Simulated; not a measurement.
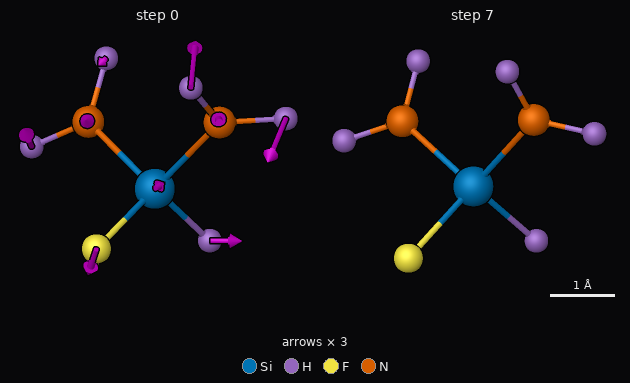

The structure of SiN$_{2}$H$_{5}$F before (left) and after (right) a relaxation, at one scale. The purple arrows give the displacements, 3 times their true length.

Style: ball-and-stick. Shown from a free direction.

The run prepares the start of a later molecular dynamics calculation, from a guessed geometry.

Theory: RKS BLYP-D4/6-31G.

The input:
```yaml
crystal:
  periodic: [false, false, false]
  atoms:
    - { symbol: Si, position_ang: [0.0, 0.0, 0.0] }
    - { symbol: H, position_ang: [0.0, 0.0, 1.46] }
    - { symbol: F, position_ang: [1.4994, 0.0, -0.5295] }
    - { symbol: "N", position_ang: [-0.8572, 1.4851, -0.6061] }
    - { symbol: H, position_ang: [-1.8773, 1.43, -0.8888] }
    - { symbol: H, position_ang: [-0.3367, 2.4058, -0.6766] }
    - { symbol: "N", position_ang: [-0.8572, -1.4851, -0.6061] }
    - { symbol: H, position_ang: [-1.3922, -2.1014, 0.0704] }
    - { symbol: H, position_ang: [-0.8219, -1.7344, -1.6357] }
basis:
  gaussian: { orbitals: "6-31G" }
hamiltonian:
  xc: blyp
  dispersion: d4
relax:
  f_tol: 0.02
  max_steps: 40
```

Launched with:
```bash
dft run input.yaml --threads 1 --pin off --max-ram 2048MiB --backend cpu --events-out ev --progress --plain --runs-dir out
```

What changed between the two?

The largest move after the best rigid fit is that of H9, 0.45 Å. By element the largest moves are H 0.45 Å, F 0.22 Å, N 0.12 Å, Si 0.09 Å. Among the contacts that change: Si1–F3 1.590 → 1.719 Å, Si1–N4 1.819 → 1.753 Å, Si1–H2 1.460 → 1.509 Å, N4–H5 1.060 → 1.016 Å. Among the angles between lasting bonds that change: H2–Si1–N4 109.5° → 120.5°, F3–Si1–N7 109.5° → 116.6°, F3–Si1–N4 109.5° → 103.6°. Among other motions, groups turn about Si1–N7 by about 30°. The energy falls by 15.7 kcal/mol in 7 geometry steps. Largest force component: 5.5 eV/Å at the start, 0.019 eV/Å at the end. Cost: 21 s on 1 thread of Arm Neoverse V1, with other jobs on the host, peak memory 0.13 GiB.

Limits of the set-up: the basis has no polarisation functions, which atoms past neon need.
